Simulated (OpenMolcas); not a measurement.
## COS: single-point calculation

- system: COS, multiplicity 3
- method: NEVPT2/STO-3G (OpenMolcas 26.06)

The run did not end well. The geometry is that of the parent species in another charge or spin state. The geometry comes from this level: PBE0-D4/def2-TZVP.

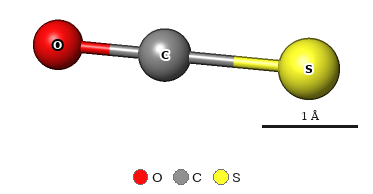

Figure 1. The structure as given in the input (ball-and-stick view, seen at a tilt).

Input file:
```
&gateway
  baslib=$CurrDir
  basisset
  O.STO-3G....
  O1 0.921990 0.684410 0.582150 angstrom
  End of Basis
  basisset
  C.STO-3G....
  C2 0.096740 0.071800 0.061080 angstrom
  End of Basis
  basisset
  S.STO-3G....
  S3 -1.018720 -0.756210 -0.643230 angstrom
  End of Basis

&seward

&rasscf
  fileorb=$CurrDir/step2.RasOrb
  spin=3
  nactel=2 0 0
  inactive=14
  ras2=2
  orblisting=Nothing

&caspt2
  sc-nevpt2
  frozen=7
```

Machine: 1 thread of Arm Neoverse V1, 24 GiB of memory available, shared host.

Command:
```bash
export MOLCAS_MEM=1860
pymolcas step4.input > step4.log
```

Output:
```
--- Start Module: gateway ---

                                              &GATEWAY

                       available to each process: 1.9 GB of memory, 1 thread

 Basis Set     1 Label: O.STO-3G....
 Basis set is read from library:.
 basistype.tbl is not found

 Basis Set     2 Label: C.STO-3G....
 Basis set is read from library:.
 basistype.tbl is not found

 Basis Set     3 Label: S.STO-3G....
 Basis set is read from library:.
 basistype.tbl is not found

++    Symmetry information:
      ---------------------

                    Character Table for C1

                             E
                    a        1  x, y, xy, Rz, z, xz, Ry, yz, Rx, I
--

++    Basis set information:
      ----------------------

      Basis set label: O.STO-3G.........

      Electronic valence basis set:
      ------------------
      Associated Effective Charge   8.000000 au
      Associated Actual Charge      8.000000 au
      Nuclear Model: Point charge

      Shell  nPrim  nBasis  Cartesian Spherical Contaminant
         s       6       2        X
         p       3       1        X

      Basis set label: C.STO-3G.........

      Electronic valence basis set:
      ------------------
      Associated Effective Charge   6.000000 au
      Associated Actual Charge      6.000000 au
      Nuclear Model: Point charge

      Shell  nPrim  nBasis  Cartesian Spherical Contaminant
         s       6       2        X
         p       3       1        X

      Basis set label: S.STO-3G.........

      Electronic valence basis set:
      ------------------
      Associated Effective Charge  16.000000 au
      Associated Actual Charge     16.000000 au
      Nuclear Model: Point charge

      Shell  nPrim  nBasis  Cartesian Spherical Contaminant
         s       9       3        X
         p       6       2        X
--

++    Molecular structure info:
      -------------------------

                    ************************************************
                    **** Cartesian Coordinates / bohr, angstrom ****
                    ************************************************

     Center  Label                x              y              z                     x              y              z
        1      O1               1.742309       1.293347       1.100104              0.921990       0.684410       0.582150
        2      C2               0.182812       0.135682       0.115424              0.096740       0.071800       0.061080
        3      S3              -1.925102      -1.429030      -1.215529             -1.018720      -0.756210      -0.643230

                    ***************************************
                    *    InterNuclear Distances / bohr    *
                    ***************************************

               1 O1            2 C2            3 S3
    1 O1       0.000000
    2 C2       2.177570        0.000000
    3 S3       5.120878        2.943308        0.000000

                    *******************************************
                    *    InterNuclear Distances / angstrom    *
                    *******************************************

               1 O1            2 C2            3 S3
    1 O1       0.000000
    2 C2       1.152320        0.000000
    3 S3       2.709852        1.557531        0.000000

                    **************************************
                    *    Valence Bond Angles / degree    *
                    **************************************
                          Atom centers                 Phi
                      1 O1       2 C2       3 S3       180.00
--

            Nuclear Potential Energy             79.65499587 au

--- Stop Module: gateway /rc=_RC_ALL_IS_WELL_ ---

--- Start Module: seward ---

                                              &SEWARD

                       available to each process: 1.9 GB of memory, 1 thread

               SEWARD will generate:
                  Multipole Moment integrals up to order  2
                  Kinetic Energy integrals
                  Nuclear Attraction integrals (point charge)
                  One-Electron Hamiltonian integrals
                  Velocity integrals
                  Orbital angular momentum around ( -0.5251  -0.3898  -0.3315 )
                  Velocity quadrupole around ( -0.5251  -0.3898  -0.3315 )
                  Two-Electron Repulsion integrals

                   Integrals are discarded if absolute value <: 1.00E-14
                   Integral cutoff threshold is set to       <: 1.00E-16

            Nuclear Potential Energy             79.65499587 au

      Basis set specifications :
      Symmetry species         a
      Basis functions           19

--- Stop Module: seward /rc=_RC_ALL_IS_WELL_ ---

--- Start Module: rasscf ---

                                              &RASSCF

                       available to each process: 1.9 GB of memory, 1 thread

      Header of the ONEINT file:
      --------------------------

      OrdInt status: non-squared

      Cartesian coordinates in angstrom:
      -----------------------------------------------------
      No.  Label        X            Y            Z
      -----------------------------------------------------
       1   O1         0.92199000   0.68441000   0.58215000
       2   C2         0.09674000   0.07180000   0.06108000
       3   S3        -1.01872000  -0.75621000  -0.64323000
      -----------------------------------------------------
      Nuclear repulsion energy =   79.65499587

++    Wave function specifications:
      -----------------------------

      Number of closed shell electrons          28
      Number of electrons in active shells       2
      Max number of holes in RAS1 space          0
      Max nr of electrons in RAS3 space          0
      Number of inactive orbitals               14
      Number of active orbitals                  2
      Number of secondary orbitals               3
      Spin quantum number                      1.0
      State symmetry                             1
--

++    Orbital specifications:
      -----------------------

      Symmetry species                           1
                                                 a
      Frozen orbitals                            0
      Inactive orbitals                         14
      Active orbitals                            2
      RAS1 orbitals                              0
      RAS2 orbitals                              2
      RAS3 orbitals                              0
      Secondary orbitals                         3
      Deleted orbitals                           0
      Number of basis functions                 19
--

++    CI expansion specifications:
      ----------------------------

      Number of CSFs                             1
      Number of determinants                     1
      Number of root(s) required                 1
      Root chosen for geometry opt.              1
      CI root used                               1

      highest root included in the CI            1
      max. size of the explicit Hamiltonian      1
--

++    Optimization specifications:
      ----------------------------

      RASSCF algorithm: Conventional
      Maximum number of macro iterations       200
      Maximum number of SX iterations          100
      Threshold for RASSCF energy            1.000E-08
      Threshold for max MO rotation          1.000E-01
      Threshold for max BLB element          1.000E-04
      Level shift parameter                  5.000E-01
      Make Quasi-Newton update
--

      The MO-coefficients are taken from the file:
      step2.RasOrb
      Title: RASSCF average (pseudo-natural) orbitals

      Total molecular charge    0.00

      ************************************************************************************************************************
      *                                            Wave function control section                                             *
      ************************************************************************************************************************

                                         RASSCF iterations: Energy and convergence statistics
                                         ----------------------------------------------------

          iter iter root      energy       change     param      element    value   shift minimum  type update hh:mm:ss
 Nr of preliminary CI iterations:   1
        1   1    3    1  -504.25397996    0.00E+00   2.85E-05   12  16 1 -1.95E-05   0.33   0.00    SX    NO    0:00:00
        2   1    3    1  -504.25397997   -1.82E-09  -2.05E-05   12  15 1 -1.35E-05   0.33   0.00    SX    NO    0:00:00
        3   1    3    1  -504.25397997   -7.56E-10  -1.49E-05   12  15 1 -1.00E-05   0.33   0.00    SX    NO    0:00:00
        4   1    3    1  -504.25397997   -3.63E-10  -1.14E-05   12  15 1 -7.71E-06   0.33   0.00    SX    NO    0:00:00
      Convergence after  4 iterations
        5   1    3    1  -504.25397997   -2.03E-10  -1.14E-05   12  15 1 -6.10E-06   0.33   0.00    SX    NO    0:00:00

      ************************************************************************************************************************
                                                      Wave function printout:
                       occupation of active orbitals, and spin coupling of open shells (u,d: Spin up or down)
      ************************************************************************************************************************

      Note: transformation to natural orbitals
      has been made, which may change the order of the CSFs.

      printout of CI-coefficients larger than  0.05 for root  1
      energy=    -504.253980
      conf/sym  11     Coeff  Weight
             1  uu   1.00000 1.00000

      Natural orbitals and occupation numbers for root  1
      sym 1:   1.000000   1.000000

      ************************************************************************************************************************
      *                                                    Final results                                                     *
      ************************************************************************************************************************

++    Final optimization conditions:
      ------------------------------

      Average CI energy                            -504.25397997
      RASSCF energy for state  1                   -504.25397997
      Super-CI energy                                -0.00000000
      RASSCF energy change                           -0.00000000
      Max change in MO coefficients              -6.954E-06
      Max non-diagonal density matrix element    -1.135E-05
      Maximum BLB matrix element                 -6.102E-06
      (orbital pair  12,  15 in symmetry   1)
      Norm of electronic gradient            8.626E-06
--

      Final state energy(ies):
      ------------------------

::    RASSCF root number  1 Total energy:   -504.25397997
      Von Neumann Entropy (Root   1) =  1.00000

      Mulliken population analysis for root number:  1
      -----------------------------------------------

++    Molecular charges:
      ------------------

      Mulliken charges per centre
      ---------------------------

                O1      C2      S3
      Total    8.1577  6.1370 15.7053

      N-E     -0.1577 -0.1370  0.2947

      Total electronic charge=   30.000000

      Total            charge=   -0.000000
--

      Expectation values of various properties for root number:  1
      -----------------------------------------------------------

++    Molecular properties:
      ---------------------

      Charge (e):
                      =   -0.0000
      Dipole Moment (debye):
      Origin of the operator (angstrom)=   -0.2779   -0.2063   -0.1754
                   X= -1.2267E+00               Y= -9.1057E-01               Z= -7.7451E-01           Total=  1.7128E+00
      Quadrupole Moment (debye*angstrom):
      Origin of the operator (angstrom)=   -0.2779   -0.2063   -0.1754
                  XX= -2.1219E+01              XY= -1.4302E+00              XZ= -1.3210E+00              YY= -2.0578E+01
                  YZ= -7.1694E-01              ZZ= -2.0179E+01
      In traceless form (debye*angstrom)
                  XX= -8.4003E-01              XY= -2.1453E+00              XZ= -1.9815E+00              YY=  1.2104E-01
                  YZ= -1.0754E+00              ZZ=  7.1899E-01
--

      Mulliken spin population analysis for root number:  1
      ---------------------------------------------------

++    Molecular charges:
      ------------------

      Mulliken spin population per centre
      ---------------------------

                O1      C2      S3
      Total    0.5775  0.4817  0.9408

      Total electronic spin=    2.000000
--

      Average orbitals are written to the RASORB file
      Natural orbitals for root   1 are written to the RASORB.1 file
      Spin density orbitals for root   1 are written to the SPDORB.1 file

--- Stop Module: rasscf /rc=_RC_ALL_IS_WELL_ ---

--- Start Module: caspt2 ---

                                              &CASPT2

                       available to each process: 1.9 GB of memory, 1 thread

 ###############################################################################
 ###    WARNING: User changed nr of frozen orbitals.                         ###
 ###############################################################################

++    Wave function specifications:
      -----------------------------

      Number of closed shell electrons          14
      Number of electrons in active shells       2
      Max number of holes in RAS1 space          0
      Max number of electrons in RAS3 space      0
      Number of inactive orbitals                7
      Number of active orbitals                  2
      Number of secondary orbitals               3
      Spin quantum number                      1.0
      State symmetry                             1
      Number of CSFs                             1
      Number of CASSCF root(s) available         1
      NEVPT2 state passed to geometry opt.       1
      A file JOBMIX will be created
      This is a high spin open shell RHF reference function
--

++    Orbital specifications:
      -----------------------

      Symmetry species                           1
                                                 a
      Frozen orbitals                            7
      Inactive orbitals                          7
      Active orbitals                            2
      Secondary orbitals                         3
      Deleted orbitals                           0
      Number of basis functions                 19
--

++    NEVPT2 specifications:
      ----------------------

      Type of calculation                        SS-NEVPT2
      Internal contraction for energies          partially and strongly contracted
                                                 (PC-NEVPT2 and SC-NEVPT2)
      Denominator threshold for SC-NEVPT2        1.00E-09
      Fock operator                              state-specific
      0th-order Hamiltonian                      DYALL
      IPEA shift                                 0.00
      Real shift                                 0.00
      Imaginary shift                            0.00
      The input orbitals will be transformed to quasi-canonical
--

--------------------------------------------------------------------------------
 Estimated memory requirements:
  POLY3 :                   250042
  RHS:                      250660
  SIGMA :                   250672
  PRPCTL:                        0
 Available workspace:    232491961

++ NEVPT2 computation for group   1

********************************************************************************
 Multi-State initialization phase begins for group   1
--------------------------------------------------------------------------------
********************************************************************************
 Compute H0 matrices for state    1
--------------------------------------------------------------------------------
--------------------------------------------------------------------------------
 H0 matrices have been computed.

********************************************************************************
  NEVPT2 EQUATION SOLUTION
--------------------------------------------------------------------------------
 ###############################################################################
 ###    Location: AixRd                                                      ###
 ###    File: LUCIEX                                                         ###
 ###    Premature abort while reading buffer from disk                       ###
 ###    End of file reached                                                  ###
 ###############################################################################

--- Stop Module: caspt2 /rc=-6 ---

.########################.
.# Non-zero return code #.
.########################.

    Timing: Wall=1.72 User=1.18 System=0.53
```

What the run reported:

| quantity | value |
| --- | --- |
| outcome | ended with an error |
| basis functions | 19 |
| wall time | 2 s |
| peak memory | 0.37 GiB |

The run ended with an error.
